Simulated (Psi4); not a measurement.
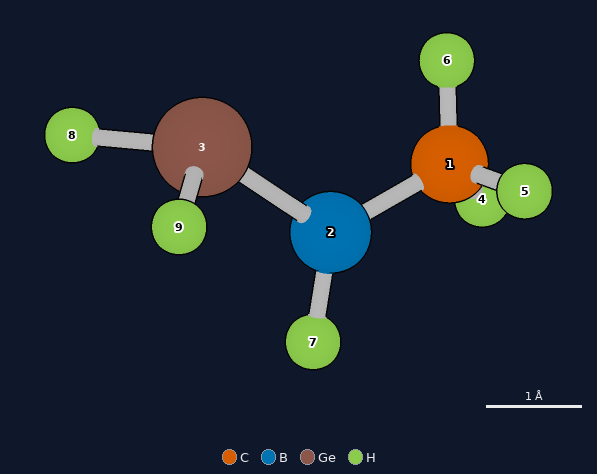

Fig. 1: The input geometry (ball-and-stick view, seen at a tilt; atoms are numbered from 1 in the order of the input). Sticks mark near contacts. Bond lengths as drawn: B–C 1.55 Å, B–Ge 2.07 Å, B–H 1.20 Å, C–H 1.09 to 1.11 Å and Ge–H 1.54 Å.

CH6BGe: single-point calculation

- system: CH6BGe, multiplicity 2
- method: M06-2X/def2-SVP, UKS (Psi4 1.11)

Input file (ch6bge.py)
```python
import psi4

psi4.set_memory('1600 MB')
psi4.set_num_threads(1)
psi4.set_output_file('output.dat', False)

with open('ch6bge.xyz') as f:
    atoms = ''.join(f.readlines()[2:])
m = psi4.geometry('0 2\n' + atoms + 'symmetry c1')

psi4.set_options({
    'basis': 'def2-SVP',
    'reference': 'uks',
})

E = psi4.energy('M06-2X', molecule=m)
print('E =', round(E, 9))
```

File ch6bge.xyz
```
9
CH6BGe
C     -1.211300     0.848000    -0.579700
B     -0.013900    -0.123000    -0.719700
Ge     1.111300    -0.784600     0.881600
H     -1.972600     0.748500    -1.357000
H     -0.747300     1.837300    -0.749600
H     -1.677100     0.898700     0.405800
H      0.326000    -0.481700    -1.813000
H      0.918400    -2.307400     1.048300
H      2.620500    -0.558300     0.662100
```

Launched with:
```bash
python ch6bge.py
```

Output
```
Psi4 1.11 release

   => Loading Basis Set <=

    Name: DEF2-SVP
    Role: ORBITAL
    Keyword: BASIS

         ---------------------------------------------------------
                                   SCF
                              UKS Reference
                        1 Threads,   1525 MiB Core
         ---------------------------------------------------------

  ==> Geometry <==

    Molecular point group: c1
    Full point group: C1

    Geometry (in Angstrom), charge = 0, multiplicity = 2:

       Center              X                  Y                   Z               Mass
    ------------   -----------------  -----------------  -----------------  -----------------
         C           -1.861187161174     1.324206545845    -1.050401201451    12.000000000000
         B           -0.663787161174     0.353206545845    -1.190401201451    11.009305360000
         GE           0.461412838826    -0.308393454155     0.410898798549    73.921177761000
         H           -2.622487161174     1.224706545845    -1.827701201451     1.007825032230
         H           -1.397187161174     2.313506545845    -1.220301201451     1.007825032230
         H           -2.326987161174     1.374906545845    -0.064901201451     1.007825032230
         H           -0.323887161174    -0.005493454155    -2.283701201451     1.007825032230
         H            0.268512838826    -1.831193454155     0.577598798549     1.007825032230
         H            1.970612838826    -0.082093454155     0.191398798549     1.007825032230

  Running in c1 symmetry.

  Rotational constants: A =      1.05447  B =      0.10365  C =      0.09945 [cm^-1]
  Rotational constants: A =  31612.10920  B =   3107.34270  C =   2981.32668 [MHz]
  Nuclear repulsion =  146.768945966408921

  Charge       = 0
  Multiplicity = 2
  Electrons    = 49
  Nalpha       = 25
  Nbeta        = 24

  ==> Algorithm <==

  SCF Algorithm Type is DF.
  DIIS enabled.
  MOM disabled.
  Fractional occupation disabled.
  Guess Type is SAD.
  Energy threshold   = 1.00e-06
  Density threshold  = 1.00e-06
  Integral threshold = 1.00e-12

  ==> Primary Basis <==

  Basis Set: DEF2-SVP
    Blend: DEF2-SVP
    Number of shells: 42
    Number of basis functions: 90
    Number of Cartesian functions: 95
    Spherical Harmonics?: true
    Max angular momentum: 2

  ==> DFT Potential <==

   => LibXC <=

    Version 7.1.2

   => Composite Functional: M06-2X <=

    Deriv               =              1
    GGA                 =           TRUE
    Meta                =           TRUE

    Exchange Hybrid     =           TRUE
    MP2 Hybrid          =          FALSE

   => Exchange Functionals <=

    1.0000   XC_HYB_MGGA_X_M06_2X

   => Exact (HF) Exchange <=

    0.5400               HF

   => Correlation Functionals <=

    1.0000   XC_MGGA_C_M06_2X

   => LibXC Density Thresholds  <==

    XC_MGGA_C_M06_2X:  1.00E-12
    XC_HYB_MGGA_X_M06_2X:  1.00E-15

   => Molecular Quadrature <=

    Radial Scheme          =       TREUTLER
    Pruning Scheme         =           NONE
    Nuclear Scheme         =       TREUTLER

    Blocking Scheme        =         OCTREE
    BS radius alpha        =              1
    Pruning alpha          =              1
    Radial Points          =             75
    Spherical Points       =            302
    Total Points           =         194369
    Total Blocks           =           1496
    Max Points             =            256
    Max Functions          =             89
    Weights Tolerance      =       1.00E-15

   => Loading Basis Set <=

    Name: (DEF2-SVP AUX)
    Role: JKFIT
    Keyword: DF_BASIS_SCF

  ==> Integral Setup <==

  DFHelper Memory: AOs need 0.035 GiB; user supplied 0.185 GiB.
  SCF_SUBTYPE=INCORE selected. In-core MEM_DF algorithm will be used.
  Using in-core AOs.

  ==> MemDFJK: Density-Fitted J/K Matrices <==

    J tasked:                   Yes
    K tasked:                   Yes
    wK tasked:                   No
    Memory [MiB]:               189
    Algorithm:                 Core
    Schwarz Cutoff:           1E-12
    Mask sparsity (%):       2.6420
    Fitting Condition:        1E-10

   => Auxiliary Basis Set <=

  Basis Set: (DEF2-SVP AUX)
    Blend: DEF2-UNIVERSAL-JKFIT
    Number of shells: 146
    Number of basis functions: 524
    Number of Cartesian functions: 669
    Spherical Harmonics?: true
    Max angular momentum: 5

  Cached 100.0% of DFT collocation blocks in 0.933 [GiB].

  Minimum eigenvalue in the overlap matrix is 4.7045710941E-03.
  Reciprocal condition number of the overlap matrix is 8.3451910443E-04.
    Using symmetric orthogonalization.

  ==> Pre-Iterations <==

  SCF Guess: Superposition of Atomic Densities via on-the-fly atomic UHF (no occupation information).

   -------------------------
    Irrep   Nso     Nmo
   -------------------------
     A         90      90
   -------------------------
    Total      90      90
   -------------------------

  ==> Iterations <==

                           Total Energy        Delta E     RMS |[F,P]|

   @DF-UKS iter SAD: -2139.11591360066268   -2.13912e+03   0.00000e+00
   @DF-UKS iter   1: -2141.76549260992988   -2.64958e+00   2.56924e-02 ADIIS/DIIS
   @DF-UKS iter   2: -2141.43546337114321    3.30029e-01   3.52283e-02 ADIIS/DIIS
   @DF-UKS iter   3: -2143.14627449680211   -1.71081e+00   1.18138e-03 ADIIS/DIIS
   @DF-UKS iter   4: -2143.15034281530234   -4.06832e-03   7.32418e-04 ADIIS/DIIS
   @DF-UKS iter   5: -2143.15266411715220   -2.32130e-03   8.62531e-05 DIIS
   @DF-UKS iter   6: -2143.15271804827580   -5.39311e-05   1.98959e-05 DIIS
   @DF-UKS iter   7: -2143.15272509973602   -7.05146e-06   7.44611e-06 DIIS
   @DF-UKS iter   8: -2143.15272633785298   -1.23812e-06   3.31778e-06 DIIS
   @DF-UKS iter   9: -2143.15272659772563   -2.59873e-07   1.23984e-06 DIIS
   @DF-UKS iter  10: -2143.15272663470842   -3.69828e-08   4.21766e-07 DIIS
  Energy and wave function converged.

  ==> Post-Iterations <==

   Electrons on quadrature grid:
      Nalpha   =   25.0000104999 ; deviation = 1.050e-05
      Nbeta    =   24.0000035918 ; deviation = 3.592e-06
      Ntotal   =   49.0000140917 ; deviation = 1.409e-05

   @Spin Contamination Metric:   3.302657346E-03
   @S^2 Expected:                7.500000000E-01
   @S^2 Observed:                7.533026573E-01
   @S   Expected:                5.000000000E-01
   @S   Observed:                5.000000000E-01

    Orbital Energies [Eh]
    ---------------------

    Alpha Occupied:

       1A   -400.933561     2A    -50.484389     3A    -45.024113
       4A    -45.021804     5A    -45.021534     6A    -10.538330
       7A     -7.078075     8A     -6.477281     9A     -4.644759
      10A     -4.639625    11A     -4.638345    12A     -1.377772
      13A     -1.377279    14A     -1.376097    15A     -1.373278
      16A     -1.372640    17A     -0.795021    18A     -0.616616
      19A     -0.526993    20A     -0.481132    21A     -0.469685
      22A     -0.406584    23A     -0.388351    24A     -0.338131
      25A     -0.248332

    Alpha Virtual:

      26A     -0.031269    27A      0.088426    28A      0.109679
      29A      0.120825    30A      0.134383    31A      0.158020
      32A      0.180885    33A      0.201061    34A      0.225083
      35A      0.255494    36A      0.315662    37A      0.341023
      38A      0.354738    39A      0.373618    40A      0.397061
      41A      0.401857    42A      0.432692    43A      0.455409
      44A      0.525886    45A      0.533285    46A      0.541604
      47A      0.582505    48A      0.659899    49A      0.660889
      50A      0.681550    51A      0.713585    52A      0.723559
      53A      0.748824    54A      0.769876    55A      0.857754
      56A      0.907090    57A      0.956216    58A      1.016069
      59A      1.127813    60A      1.259592    61A      1.374408
      62A      1.407943    63A      1.475321    64A      1.479422
      65A      1.570289    66A      1.582406    67A      1.626367
      68A      1.652408    69A      1.755575    70A      1.794815
      71A      1.826620    72A      1.838102    73A      1.887287
      74A      1.914584    75A      1.928490    76A      1.978831
      77A      2.023449    78A      2.136881    79A      2.349946
      80A      2.439858    81A      2.481085    82A      2.547190
      83A      2.555286    84A      2.577334    85A      2.636581
      86A      2.717517    87A      2.752188    88A      2.777494
      89A      2.958409    90A      2.986561

    Beta Occupied:

       1A   -400.931459     2A    -50.483082     3A    -45.021172
       4A    -45.020967     5A    -45.020783     6A    -10.538284
       7A     -7.077754     8A     -6.474037     9A     -4.638799
      10A     -4.638156    11A     -4.637453    12A     -1.375772
      13A     -1.375037    14A     -1.374152    15A     -1.372587
      16A     -1.372098    17A     -0.794590    18A     -0.591131
      19A     -0.517040    20A     -0.479708    21A     -0.468832
      22A     -0.402505    23A     -0.381088    24A     -0.327869

    Beta Virtual:

      25A     -0.079805    26A     -0.029261    27A      0.088971
      28A      0.112528    29A      0.123759    30A      0.138906
      31A      0.155050    32A      0.166947    33A      0.182198
      34A      0.222759    35A      0.250389    36A      0.312839
      37A      0.334845    38A      0.346021    39A      0.369560
      40A      0.395568    41A      0.399885    42A      0.442686
      43A      0.455623    44A      0.523745    45A      0.534959
      46A      0.542913    47A      0.585984    48A      0.658123
      49A      0.663039    50A      0.680880    51A      0.714027
      52A      0.723401    53A      0.744148    54A      0.770861
      55A      0.864833    56A      0.918619    57A      0.957853
      58A      1.019449    59A      1.132607    60A      1.259974
      61A      1.374820    62A      1.410146    63A      1.477347
      64A      1.487569    65A      1.573715    66A      1.583853
      67A      1.634532    68A      1.662126    69A      1.762567
      70A      1.795548    71A      1.826723    72A      1.839391
      73A      1.888197    74A      1.916646    75A      1.928102
      76A      1.980111    77A      2.023744    78A      2.137379
      79A      2.350519    80A      2.441068    81A      2.481714
      82A      2.549435    83A      2.556094    84A      2.578644
      85A      2.636271    86A      2.717533    87A      2.749129
      88A      2.776667    89A      2.958189    90A      2.986670

    Final Occupation by Irrep:
              A
    DOCC [    24 ]
    SOCC [     1 ]
    NA   [    25 ]
    NB   [    24 ]

  @DF-UKS Final Energy: -2143.15272663470842

   => Energetics <=

    Nuclear Repulsion Energy =            146.7689459664089213
    One-Electron Energy =               -3274.9748665398137746
    Two-Electron Energy =                1027.9384273912871777
    DFT Exchange-Correlation Energy =     -42.8852334525904126
    Empirical Dispersion Energy =           0.0000000000000000
    VV10 Nonlocal Energy =                  0.0000000000000000
    Total Energy =                      -2143.1527266347079603

  UHF NO Occupations:
  HONO-2 :   23  A 1.9996787
  HONO-1 :   24  A 1.9990262
  HONO-0 :   25  A 1.0000000
  LUNO+0 :   26  A 0.0009738
  LUNO+1 :   27  A 0.0003213
  LUNO+2 :   28  A 0.0002604
  LUNO+3 :   29  A 0.0000701

Computation Completed

Properties will be evaluated at   0.000000,   0.000000,   0.000000 [a0]

Properties computed using the SCF density matrix

 Multipole Moments:

 ------------------------------------------------------------------------------------
     Multipole            Electronic (a.u.)      Nuclear  (a.u.)        Total (a.u.)
 ------------------------------------------------------------------------------------

 L = 1.  Multiply by 2.5417464519 to convert [e a0] to [Debye]
 Dipole X            :          7.4609647           -7.8466548           -0.3856901
 Dipole Y            :         -4.9971819            5.3611922            0.3640104
 Dipole Z            :          6.8489612           -7.0548368           -0.2058756
 Magnitude           :                                                    0.5688982

 ------------------------------------------------------------------------------------

	total time  =         13 seconds =       0.22 minutes
```

Key numbers

| quantity | value |
| --- | --- |
| outcome | converged |
| total energy | −2143.152727 hartree |
| basis functions | 90 |
| ⟨S²⟩ | 0.753 |
| dipole moment | 1.45 D |
| hardware | 1 thread of Intel Xeon (Sapphire Rapids), 32 GiB of memory available, shared host |
| wall time | 15 s |
| peak memory | 1.2 GiB |
